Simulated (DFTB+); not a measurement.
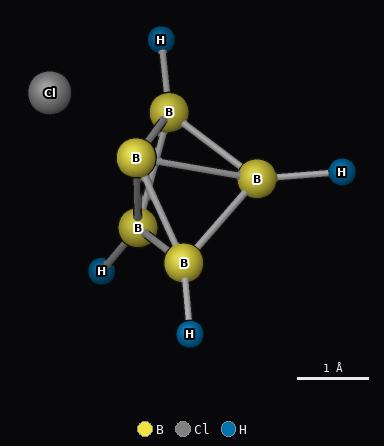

**Figure 1.** The structure as given in the input (ball-and-stick view, seen at a tilt). Bond lengths as drawn: B–B 1.64 to 1.89 Å and B–H 1.20 to 1.21 Å.

## Geometry relaxation, with input and output: B5H4Cl (charge −2) (part 1 of 4)

The run: geometry relaxation of B5H4Cl, charge −2. Method and program: GFN2-xTB, R-SCC, dispersion built in (DFTB+ 25.1).

The geometry comes from this level: GFN1-xTB.

## Log
```
|  DFTB+ development version (commit: a23bfb2)

Reading input file 'dftb_in.hsd'
Parser version: 14

--------------------------------------------------------------------------------

Processed input in HSD format written to 'dftb_pin.hsd'

Starting initialization...
--------------------------------------------------------------------------------
WARNING!
-> Dipole printed for a charged system : origin dependent quantity
OpenMP threads:              1
Chosen random seed:          10018979
Current stacksize:           unlimited
Mode:                        Geometry optimisation relaxation
Self consistent charges:     Yes
SCC-tolerance:                 0.100000E-07
Max. scc iterations:                    100
Shell resolved Hubbard:      Yes
Spin polarisation:           No
Nr. of up electrons:            14.000000
Nr. of down electrons:          14.000000
Periodic boundaries:         No
Electronic solver:           Relatively robust
Mixer:                       Broyden mixer
Mixing parameter:                  0.200000
Nr. of chrg. vec. in memory:            100
Max. SCC-cycles:                        100
Max. nr. of geometry steps:             200
tblite library version:      0.3.0
-> parametrization:          GFN2-xTB
-> repulsion:                Yes
-> dispersion:               Yes
-> halogen bonding:          No
-> electrostatics:           Yes
   -> isotropic:             Yes
   -> anisotropic:           Yes
   -> third-order:           Yes
Electronic temperature:              0.950045E-03 H      0.258520E-01 eV
Initial charges:             Set automatically (system chrg:  -0.200E+01)
Included shells:             B:  s, p
                            Cl:  s, p, d
                             H:  s
Extra options:
                             Mulliken analysis
                             Force calculation
Force type                   original

--------------------------------------------------------------------------------

***  Geometry step: 0

 iSCC Total electronic   Diff electronic      SCC error
    1   -0.12705480E+02    0.00000000E+00    0.14821695E+01
    2   -0.12847186E+02   -0.12705480E+02    0.12332445E+01
    3   -0.12904193E+02   -0.14170616E+00    0.69236094E+00
    4   -0.12916511E+02   -0.57006367E-01    0.21668657E+00
    5   -0.12932286E+02   -0.12318347E-01    0.15691594E+00
    6   -0.12930559E+02   -0.15774565E-01    0.63772262E-01
    7   -0.12931885E+02    0.17270404E-02    0.44411328E-01
    8   -0.12934174E+02   -0.13265237E-02    0.12340215E-01
    9   -0.12934077E+02   -0.22891261E-02    0.11522147E-01
   10   -0.12934478E+02    0.97455458E-04    0.53846740E-02
   11   -0.12934359E+02   -0.40083387E-03    0.35744598E-02
   12   -0.12934479E+02    0.11867692E-03    0.12306430E-02
   13   -0.12934509E+02   -0.12022415E-03    0.38913597E-03
   14   -0.12934517E+02   -0.29996293E-04    0.89823635E-04
   15   -0.12934517E+02   -0.78273145E-05    0.97497557E-04
   16   -0.12934520E+02   -0.30628449E-06    0.96487733E-05
   17   -0.12934521E+02   -0.30211034E-05    0.27137156E-05
   18   -0.12934521E+02   -0.29574049E-06    0.44375057E-06
   19   -0.12934521E+02    0.63079337E-07    0.28062293E-06
   20   -0.12934521E+02   -0.64701737E-08    0.14417532E-06
   21   -0.12934521E+02    0.38835939E-08    0.11456165E-06
   22   -0.12934521E+02   -0.20408759E-08    0.53617609E-07
   23   -0.12934521E+02    0.10376908E-08    0.45839239E-07
   24   -0.12934521E+02    0.15441319E-08    0.45601530E-08

Total Energy:                      -12.8643931090 H         -350.0579 eV
Extrapolated to 0K:                -12.8643931090 H         -350.0579 eV
Total Mermin free energy:          -12.8643931090 H         -350.0579 eV
Force related energy:              -12.8643931090 H         -350.0579 eV

total energy  -1.2864393E+01 H       energy change -1.2864393E+01 H
gradient norm  8.4321172E-02 H/a0    max. gradient  2.9099751E-02 H/a0
step length    0.0000000E+00 a0      max. step      0.0000000E+00 a0

--------------------------------------------------------------------------------

***  Geometry step: 1

 iSCC Total electronic   Diff electronic      SCC error
    1   -0.12941871E+02    0.00000000E+00    0.24459534E-01
    2   -0.12942180E+02   -0.73500691E-02    0.17275359E-01
    3   -0.12942532E+02   -0.30910744E-03    0.11076297E-01
    4   -0.12942643E+02   -0.35217596E-03    0.64720812E-02
    5   -0.12942717E+02   -0.11148590E-03    0.14037274E-02
    6   -0.12942714E+02   -0.73641201E-04    0.68637517E-03
    7   -0.12942708E+02    0.29909144E-05    0.38680473E-03
    8   -0.12942705E+02    0.59719022E-05    0.30892489E-03
    9   -0.12942696E+02    0.27889229E-05    0.10069549E-03
   10   -0.12942694E+02    0.89910838E-05    0.12286939E-04
   11   -0.12942693E+02    0.26265787E-05    0.79518587E-05
   12   -0.12942694E+02    0.17912360E-06    0.11248523E-05
   13   -0.12942694E+02   -0.79168395E-07    0.65193820E-06
   14   -0.12942694E+02   -0.11877098E-07    0.11095067E-06
   15   -0.12942694E+02   -0.17839657E-07    0.83459722E-07
   16   -0.12942694E+02   -0.44783910E-09    0.14717178E-07
   17   -0.12942694E+02    0.16658905E-08    0.71231474E-08

Total Energy:                      -12.8695672586 H         -350.1987 eV
Extrapolated to 0K:                -12.8695672586 H         -350.1987 eV
Total Mermin free energy:          -12.8695672586 H         -350.1987 eV
Force related energy:              -12.8695672586 H         -350.1987 eV

total energy  -1.2869567E+01 H       energy change -5.1741496E-03 H
gradient norm  4.0640613E-02 H/a0    max. gradient  1.5573935E-02 H/a0
step length    8.3730020E-02 a0      max. step      2.8895741E-02 a0

--------------------------------------------------------------------------------

***  Geometry step: 2

 iSCC Total electronic   Diff electronic      SCC error
    1   -0.12949214E+02    0.00000000E+00    0.26011052E-01
    2   -0.12949529E+02   -0.65207190E-02    0.20161744E-01
    3   -0.12949903E+02   -0.31503841E-03    0.10841610E-01
    4   -0.12950027E+02   -0.37408230E-03    0.59054742E-02
    5   -0.12950075E+02   -0.12333336E-03    0.10026901E-02
    6   -0.12950078E+02   -0.47888848E-04    0.84403359E-03
    7   -0.12950070E+02   -0.36752456E-05    0.44951881E-03
    8   -0.12950066E+02    0.78210584E-05    0.32121693E-03
    9   -0.12950056E+02    0.49270118E-05    0.97321796E-04
   10   -0.12950055E+02    0.93394632E-05    0.48666487E-04
   11   -0.12950054E+02    0.13984044E-05    0.11744816E-04
   12   -0.12950054E+02    0.11834344E-05    0.11045489E-05
   13   -0.12950054E+02   -0.12270825E-06    0.62791357E-06
   14   -0.12950054E+02   -0.14683383E-07    0.97723998E-07
   15   -0.12950054E+02   -0.17911429E-07    0.72796124E-07
   16   -0.12950054E+02    0.52120619E-09    0.24007991E-07
   17   -0.12950054E+02    0.24414479E-08    0.65813923E-08

Total Energy:                      -12.8713288234 H         -350.2467 eV
Extrapolated to 0K:                -12.8713288234 H         -350.2467 eV
Total Mermin free energy:          -12.8713288234 H         -350.2467 eV
Force related energy:              -12.8713288234 H         -350.2467 eV

total energy  -1.2871329E+01 H       energy change -1.7615648E-03 H
gradient norm  1.8537786E-02 H/a0    max. gradient  6.3849482E-03 H/a0
step length    7.9701000E-02 a0      max. step      3.0434224E-02 a0

--------------------------------------------------------------------------------

***  Geometry step: 3

 iSCC Total electronic   Diff electronic      SCC error
    1   -0.12950841E+02    0.00000000E+00    0.87688710E-02
    2   -0.12950888E+02   -0.78750107E-03    0.63300283E-02
    3   -0.12950901E+02   -0.46687106E-04    0.31701746E-02
    4   -0.12950930E+02   -0.12980196E-04    0.99257384E-03
    5   -0.12950921E+02   -0.28953807E-04    0.36145035E-03
    6   -0.12950919E+02    0.86556340E-05    0.29572517E-03
    7   -0.12950914E+02    0.25759005E-05    0.13592996E-03
    8   -0.12950913E+02    0.42288687E-05    0.10926199E-03
    9   -0.12950911E+02    0.96325231E-06    0.33331221E-04
   10   -0.12950910E+02    0.28010124E-05    0.13485441E-04
   11   -0.12950910E+02    0.64745591E-06    0.43531403E-05
   12   -0.12950910E+02    0.36002833E-06    0.43481145E-06
   13   -0.12950910E+02    0.31623667E-07    0.31074965E-06
   14   -0.12950910E+02   -0.32903671E-08    0.75963743E-07
   15   -0.12950910E+02   -0.13476072E-07    0.45033048E-07
   16   -0.12950910E+02    0.64612493E-09    0.31444293E-07
   17   -0.12950910E+02    0.24578561E-09    0.44508897E-08

Total Energy:                      -12.8716843115 H         -350.2564 eV
Extrapolated to 0K:                -12.8716843115 H         -350.2564 eV
Total Mermin free energy:          -12.8716843115 H         -350.2564 eV
Force related energy:              -12.8716843115 H         -350.2564 eV

total energy  -1.2871684E+01 H       energy change -3.5548815E-04 H
gradient norm  1.7630363E-02 H/a0    max. gradient  6.2556803E-03 H/a0
step length    2.4160235E-02 a0      max. step      9.0401421E-03 a0

--------------------------------------------------------------------------------

***  Geometry step: 4

 iSCC Total electronic   Diff electronic      SCC error
    1   -0.12952619E+02    0.00000000E+00    0.54886953E-01
    2   -0.12953111E+02   -0.17092762E-02    0.44200385E-01
    3   -0.12953062E+02   -0.49250266E-03    0.25144583E-01
    4   -0.12953239E+02    0.49831995E-04    0.35036616E-02
    5   -0.12953213E+02   -0.17708336E-03    0.21798446E-02
    6   -0.12953185E+02    0.25506575E-04    0.14572520E-02
    7   -0.12953165E+02    0.28627666E-04    0.71769159E-03
    8   -0.12953162E+02    0.19063726E-04    0.60706681E-03
    9   -0.12953150E+02    0.32042876E-05    0.20120315E-03
   10   -0.12953147E+02    0.12676777E-04    0.11512762E-03
   11   -0.12953142E+02    0.30526567E-05    0.22612540E-04
   12   -0.12953142E+02    0.42876683E-05    0.24774401E-05
   13   -0.12953142E+02    0.14615494E-06    0.18261728E-05
   14   -0.12953142E+02   -0.10434649E-07    0.55642470E-06
   15   -0.12953142E+02   -0.68978236E-07    0.45477339E-06
   16   -0.12953142E+02   -0.55214375E-08    0.19504257E-06
   17   -0.12953142E+02    0.47884825E-08    0.34672599E-07
   18   -0.12953142E+02   -0.38983394E-09    0.15308595E-07
   19   -0.12953142E+02   -0.29897151E-09    0.17407196E-08

Total Energy:                      -12.8729746801 H         -350.2915 eV
Extrapolated to 0K:                -12.8729746801 H         -350.2915 eV
Total Mermin free energy:          -12.8729746801 H         -350.2915 eV
Force related energy:              -12.8729746801 H         -350.2915 eV

total energy  -1.2872975E+01 H       energy change -1.2903685E-03 H
gradient norm  1.6095304E-02 H/a0    max. gradient  6.2412310E-03 H/a0
step length    1.4951745E-01 a0      max. step      5.1171622E-02 a0

--------------------------------------------------------------------------------

***  Geometry step: 5

 iSCC Total electronic   Diff electronic      SCC error
    1   -0.12952930E+02    0.00000000E+00    0.11264471E-01
    2   -0.12952997E+02    0.21193299E-03    0.88744305E-02
    3   -0.12952977E+02   -0.66691523E-04    0.64269133E-02
    4   -0.12952972E+02    0.19761972E-04    0.96913864E-03
    5   -0.12952966E+02    0.55535129E-05    0.54903759E-03
    6   -0.12952960E+02    0.52863810E-05    0.30853058E-03
    7   -0.12952954E+02    0.64248778E-05    0.17311388E-03
    8   -0.12952953E+02    0.59615224E-05    0.13857623E-03
    9   -0.12952952E+02    0.66221691E-06    0.62459714E-04
   10   -0.12952951E+02    0.14415153E-05    0.36862739E-04
   11   -0.12952949E+02    0.94752742E-06    0.37799098E-05
   12   -0.12952949E+02    0.14736836E-05    0.54876845E-06
   13   -0.12952949E+02    0.99099923E-07    0.42480960E-06
   14   -0.12952949E+02   -0.85876195E-10    0.10913495E-06
   15   -0.12952949E+02   -0.12494958E-07    0.93310405E-07
   16   -0.12952949E+02   -0.14099477E-09    0.32689673E-07
   17   -0.12952949E+02    0.48890314E-09    0.20104318E-08

Total Energy:                      -12.8732372833 H         -350.2986 eV
Extrapolated to 0K:                -12.8732372833 H         -350.2986 eV
Total Mermin free energy:          -12.8732372833 H         -350.2986 eV
Force related energy:              -12.8732372833 H         -350.2986 eV

total energy  -1.2873237E+01 H       energy change -2.6260317E-04 H
gradient norm  1.4264567E-02 H/a0    max. gradient  5.0440895E-03 H/a0
step length    3.3052404E-02 a0      max. step      1.1453264E-02 a0

--------------------------------------------------------------------------------

***  Geometry step: 6

 iSCC Total electronic   Diff electronic      SCC error
    1   -0.12952969E+02    0.00000000E+00    0.23879426E-01
    2   -0.12953335E+02   -0.19652249E-04    0.18431922E-01
    3   -0.12953311E+02   -0.36605241E-03    0.14139968E-01
    4   -0.12953341E+02    0.24261068E-04    0.18428064E-02
    5   -0.12953315E+02   -0.30352721E-04    0.11881524E-02
    6   -0.12953298E+02    0.26645036E-04    0.93857447E-03
    7   -0.12953282E+02    0.16731253E-04    0.60197591E-03
    8   -0.12953278E+02    0.15656839E-04    0.42627356E-03
    9   -0.12953273E+02    0.37983563E-05    0.17321942E-03
   10   -0.12953270E+02    0.56518193E-05    0.10989773E-03
   11   -0.12953266E+02    0.22491488E-05    0.15213333E-04
   12   -0.12953266E+02    0.40523225E-05    0.12019196E-05
   13   -0.12953266E+02    0.42065789E-06    0.77085613E-06
   14   -0.12953266E+02    0.88559098E-08    0.26074492E-06
   15   -0.12953266E+02   -0.22817055E-07    0.22264089E-06
   16   -0.12953266E+02   -0.11286829E-08    0.66829597E-07
   17   -0.12953266E+02    0.13692301E-08    0.19787738E-07
   18   -0.12953266E+02   -0.58015814E-11    0.28625839E-08

Total Energy:                      -12.8738046487 H         -350.3140 eV
Extrapolated to 0K:                -12.8738046487 H         -350.3140 eV
Total Mermin free energy:          -12.8738046487 H         -350.3140 eV
Force related energy:              -12.8738046487 H         -350.3140 eV

total energy  -1.2873805E+01 H       energy change -5.6736548E-04 H
gradient norm  1.2768656E-02 H/a0    max. gradient  5.7443904E-03 H/a0
step length    9.6527160E-02 a0      max. step      3.9250625E-02 a0

--------------------------------------------------------------------------------

***  Geometry step: 7

 iSCC Total electronic   Diff electronic      SCC error
    1   -0.12954247E+02    0.00000000E+00    0.84161454E-02
    2   -0.12954399E+02   -0.98140742E-03    0.67450388E-02
    3   -0.12954405E+02   -0.15160716E-03    0.49329827E-02
    4   -0.12954473E+02   -0.63121931E-05    0.97676130E-03
    5   -0.12954461E+02   -0.67861872E-04    0.78228179E-03
    6   -0.12954451E+02    0.12493853E-04    0.60027289E-03
    7   -0.12954444E+02    0.97353503E-05    0.38204646E-03
    8   -0.12954439E+02    0.71265002E-05    0.19417272E-03
    9   -0.12954435E+02    0.48316051E-05    0.56193945E-04
   10   -0.12954434E+02    0.35961174E-05    0.24397333E-04
   11   -0.12954433E+02    0.11797684E-05    0.48330608E-05
   12   -0.12954433E+02    0.10028701E-05    0.99799662E-06
   13   -0.12954433E+02    0.10656561E-06    0.36943829E-06
   14   -0.12954433E+02    0.15225959E-07    0.92611698E-07
   15   -0.12954433E+02   -0.12179441E-07    0.75009139E-07
   16   -0.12954433E+02   -0.94419406E-09    0.25723314E-07
   17   -0.12954433E+02    0.57995386E-09    0.36881003E-08

Total Energy:                      -12.8740154954 H         -350.3198 eV
Extrapolated to 0K:                -12.8740154954 H         -350.3198 eV
Total Mermin free energy:          -12.8740154954 H         -350.3198 eV
Force related energy:              -12.8740154954 H         -350.3198 eV

total energy  -1.2874015E+01 H       energy change -2.1084667E-04 H
gradient norm  1.2095232E-02 H/a0    max. gradient  5.9393296E-03 H/a0
step length    4.6605888E-02 a0      max. step      2.3609359E-02 a0

--------------------------------------------------------------------------------

***  Geometry step: 8

 iSCC Total electronic   Diff electronic      SCC error
    1   -0.12956256E+02    0.00000000E+00    0.11225242E-01
    2   -0.12956501E+02   -0.18233186E-02    0.87909662E-02
    3   -0.12956526E+02   -0.24493668E-03    0.63830950E-02
    4   -0.12956647E+02   -0.24382946E-04    0.16183186E-02
    5   -0.12956639E+02   -0.12091139E-03    0.13812273E-02
    6   -0.12956630E+02    0.72970078E-05    0.11524447E-02
    7   -0.12956613E+02    0.91205530E-05    0.61779513E-03
    8   -0.12956603E+02    0.17138420E-04    0.22786264E-03
    9   -0.12956599E+02    0.10022774E-04    0.67695799E-04
   10   -0.12956597E+02    0.42886390E-05    0.30025199E-04
   11   -0.12956596E+02    0.13346396E-05    0.48516402E-05
   12   -0.12956596E+02    0.11707289E-05    0.18213928E-05
   13   -0.12956596E+02    0.87945194E-07    0.55265583E-06
   14   -0.12956596E+02    0.50248884E-07    0.11416665E-06
   15   -0.12956596E+02   -0.11470755E-07    0.43588377E-07
   16   -0.12956596E+02   -0.30367939E-08    0.21714067E-07
   17   -0.12956596E+02    0.37095305E-09    0.50167628E-08

Total Energy:                      -12.8743029916 H         -350.3276 eV
Extrapolated to 0K:                -12.8743029916 H         -350.3276 eV
Total Mermin free energy:          -12.8743029916 H         -350.3276 eV
Force related energy:              -12.8743029916 H         -350.3276 eV

total energy  -1.2874303E+01 H       energy change -2.8749616E-04 H
gradient norm  1.2525231E-02 H/a0    max. gradient  6.0096754E-03 H/a0
step length    6.3639444E-02 a0      max. step      3.8298409E-02 a0

--------------------------------------------------------------------------------

***  Geometry step: 9
```

The DFTB+ run behind this (10 atoms in its input) took 0.93 s (wall time) on one thread of Intel Xeon at 2.7 GHz. The command was `dftb+ > output.log`. The host was shared with other jobs, which can slow a run.
